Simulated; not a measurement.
A series of calculations on CH$_{6}$Sn and related structures

Part 1: Relaxation

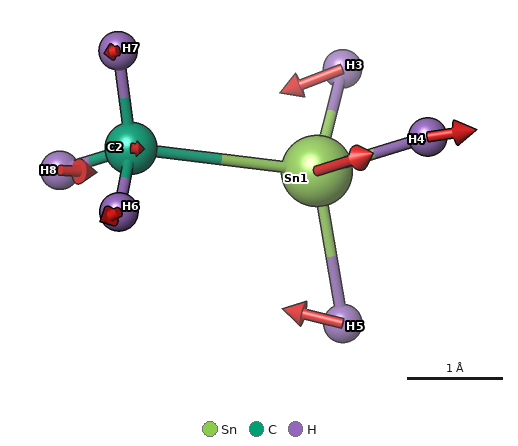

A relaxation of CH₆Sn. The starting structure is drawn; red arrows show the displacements, magnified 30 times. The two geometries are superimposed by the best rigid fit.

The picture is a ball-and-stick view, seen at a tilt.

Level of theory: RKS PBE0-D4/def2-TZVP.

Input file:
```yaml
crystal:
  periodic: [false, false, false]
  atoms:
    - {symbol: Sn, position_ang: [-0.762258, -0.729007, -0.636275]}
    - {symbol: C, position_ang: [1.279992, -0.272619, -0.214843]}
    - {symbol: H, position_ang: [-1.144084, -2.338162, -0.214782]}
    - {symbol: H, position_ang: [-1.773932, 0.302292, 0.302995]}
    - {symbol: H, position_ang: [-1.139391, -0.455257, -2.278060]}
    - {symbol: H, position_ang: [1.482564, 0.770602, -0.455895]}
    - {symbol: H, position_ang: [1.484183, -0.435352, 0.843149]}
    - {symbol: H, position_ang: [1.932529, -0.912299, -0.809034]}
basis:
  gaussian: {orbitals: def2-TZVP}
hamiltonian: {xc: pbe0, dispersion: d4}
relax: {f_tol: 0.005, max_steps: 200}
```

Command:
```bash
dft run in.yaml --threads 4 --pin off --events-out ev --progress --plain --max-ram 9574MiB
```

### What happened in the run?

Over 2 geometry steps the energy falls by 0.12 kcal/mol. The largest force component goes from 0.26 to 0.0044 eV/Å. The largest move after the best rigid fit is that of Sn1, 0.030 Å. Largest moves by element: Sn 0.030 Å, H 0.024 Å, C 0.005 Å. Near-neighbour distances that change, for instance: Sn1–H4 1.723 → 1.709 Å, Sn1–C2 2.135 → 2.139 Å.

Part 2: Relaxation

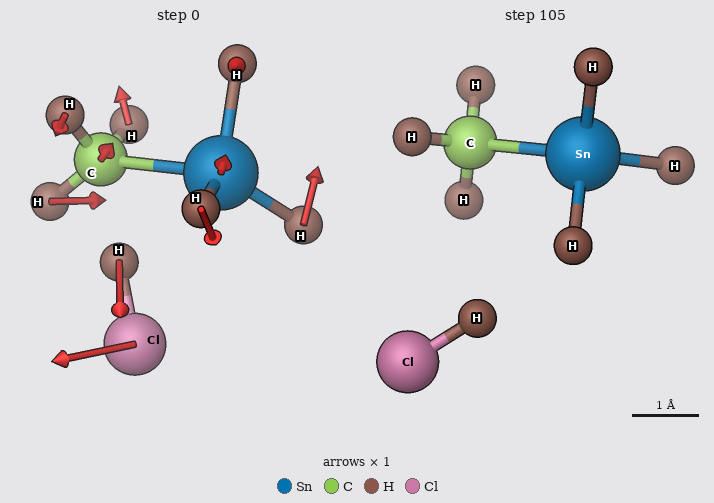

The structure of CH₇ClSn (started from a transition state, displaced along its imaginary mode) before (left) and after (right) a relaxation, at one scale. The red arrows give the displacements, at their true length.

A ball-and-stick model, seen at a tilt.

The calculation used RKS PBE0-D4/def2-TZVP. (force threshold 0.005 eV/Å; at most 200 steps)

Q: Summarise the run.

A: The largest move after the best rigid fit is that of an H atom, 1.61 Å. Largest moves by element: H 1.61 Å, Cl 1.55 Å, C 0.45 Å, Sn 0.43 Å. Near-neighbour distances that change, for instance: C–H 1.639 → 3.374 Å, Cl–Sn 3.005 → 4.209 Å, H–Sn 2.257 → 3.102 Å, C–Sn 2.221 → 2.135 Å. Among the angles between lasting bonds that change: Sn–C–H 138.9° → 109.8°, C–Sn–H 91.7° → 111.5°, Sn–C–H 98.4° → 109.8°. After 83 accepted moves (105 points after the start) the energy has fallen by 21.3 kcal/mol. Largest force component: 1.6 eV/Å at the start, 0.0033 eV/Å at the end. The line search rejected the trial steps at points 12, 17, 20, 27, 29, 36, 39, 42 and more of the run, counted from 0. The forces were under the threshold at step 86 (counted from 0), but the run went on from there. Cost: 7 min on 4 threads of Intel Xeon @ 2.50GHz (shared host).

Part 3: Reaction

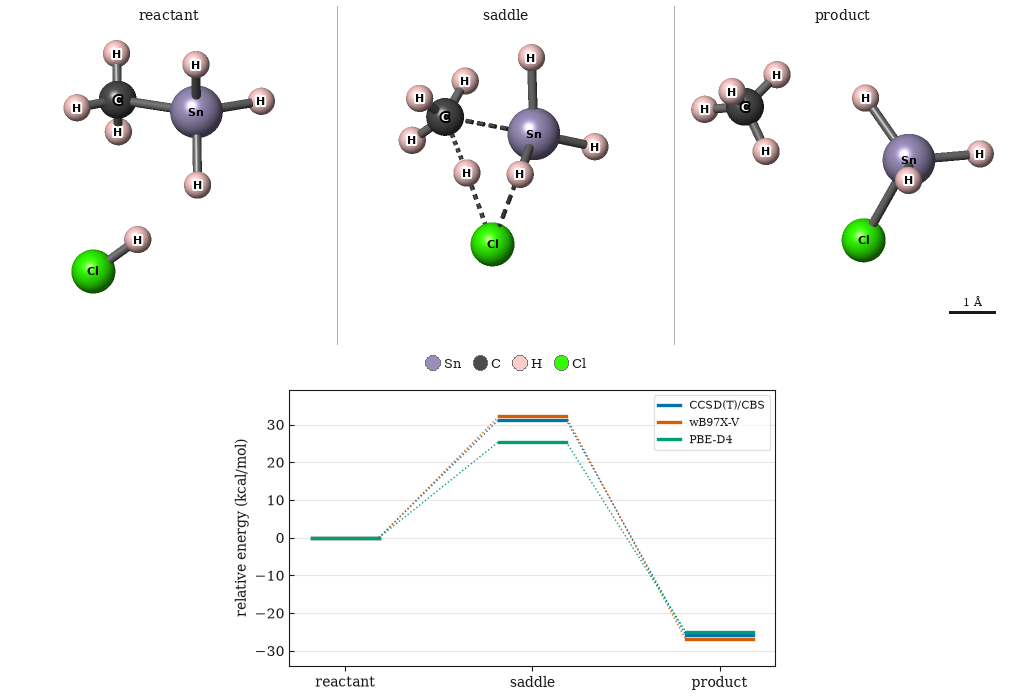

A reaction step of CH7ClSn, with its energy diagram. The picture is a ball-and-stick view, seen at a tilt. Dashed sticks mark bonds that form or break.

Stationary points at PBE0-D4/def2-TZVP, single-point energies with CCSD(T)/CBS, wB97X-V, PBE-D4 (def2-TZVPP where no basis is named). The energies are electronic, without zero-point or thermal terms, and both ends are the relaxed geometries reached downhill from the saddle, with any fragments still in contact. CCSD(T)/CBS stands for a frozen-core estimate: MP2 correlation extrapolated from def2-TZVPP and def2-QZVPP, CCSD(T) minus MP2 from the smaller set. Elements past krypton carry the basis set's effective core potentials.

Question: What happens, and what does it cost?

Answer: Counted by bonded pieces, the reactant holds CH₆Sn + HCl and the product holds CH₄ + SnH₃Cl. From the reactant over the saddle to the product, bonds form: Cl–Sn (4.21 → 2.89 → 2.34 Å), C–H (3.37 → 1.33 → 1.09 Å). Bonds break: C–Sn (2.13 → 2.36 → 4.39 Å), Cl–H (1.29 → 1.67 → 3.07 Å). The saddle has one imaginary mode, 954i cm⁻¹. The end the product keeps a soft imaginary mode of 34i cm⁻¹, so it isn't quite a minimum. With CCSD(T)/CBS the barrier is 31.3 kcal/mol from the reactant and 57.1 kcal/mol from the product, and the product lies 25.8 kcal/mol below the reactant.

```tsv
level	barrier from the reactant (kcal/mol)	barrier from the product (kcal/mol)	the product less the reactant (kcal/mol)
CCSD(T)/CBS	31.3	57.1	−25.8
wB97X-V	32.1	59.1	−27.0
PBE-D4	25.4	50.4	−25.0
```

Against CCSD(T)/CBS, wB97X-V comes closest on the barrier from the reactant (+0.9 kcal/mol) and PBE-D4 misses most (−5.8 kcal/mol).
